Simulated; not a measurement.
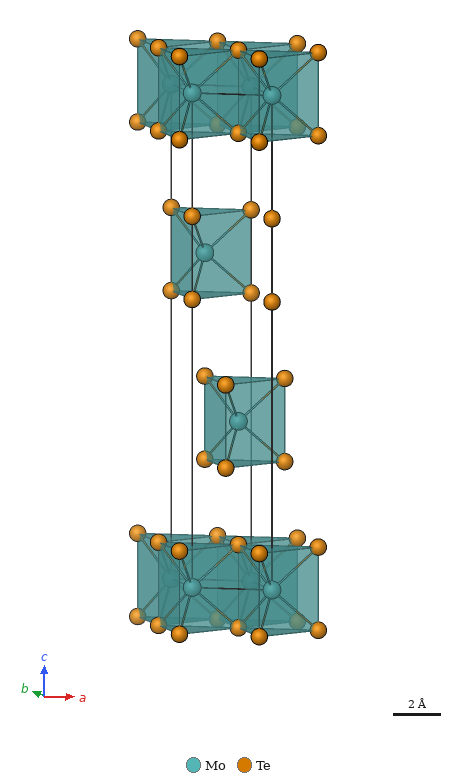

*The structure (polyhedral view of the cell 3 times as large as that of the calculation, set on its symmetry axes, seen slightly off an axis; polyhedra are completed across the faces of the cell). An atom can appear more than once, as a periodic image.*

**Run report: MoTe2, single-point calculation**

The run: single-point calculation of MoTe2 (3 atoms in the cell). Method and program: DFT, PBE, plane waves, PAW.

The structure was built on a prototype by a generator. The geometry comes from this level: r2scan-rvv10.

### Input file
```yaml
crystal:
  lattice:
    - [1.7734078919, 1.0238775238, 7.1041367115]
    - [-1.7734078919, 1.0238775238, 7.1041367115]
    - [0.0, -2.0477550476, 7.1041367115]
  atoms:
    - { symbol: Mo, position: [-3.68534e-05, -3.68534e-05, -3.68534e-05] }
    - { symbol: Te, position: [0.4174226661, 0.4174226661, 0.4174226661] }
    - { symbol: Te, position: [0.249280854, 0.249280854, 0.249280854] }
kpoints:
  mp_grid: { grid: [6, 6, 6] }
hamiltonian:
  xc: pbe
scf:
  occupations: { method: fixed }
  n_extra_bands: 4
  mixing: { beta: -0.3 }
  max_iter: 90
output:
  forces: true
  stress: true
  eigenvalues: true
```

Machine: 4 threads of Arm Neoverse V2, 24 GiB of memory available, shared host.

Command:
```bash
dft run input.yaml --threads 4 --pin off --max-ram 3686MiB --backend cpu --events-out ev --progress --plain --runs-dir out
```

### The program's output
```
Error: invalid value for `scf.mixing.beta`: must be finite and in (0, 1]; got -0.3
```

### Outcome

| quantity | value |
| --- | --- |
| outcome | refused by the program |
| space group (tolerance 0.01 Å) | R3m (160) |

### Diagnosis

Some settings of this run were drawn to be unusual or wrong. The program refused the input: “invalid value for `scf.mixing.beta`: must be finite and in (0, 1]; got -0.3”

Cost: the run behind this (3 atoms in its input) lasted 0.02 s of wall time on 4 threads of Arm Neoverse V2. The machine was shared, so the time is rough. The program was a development build.
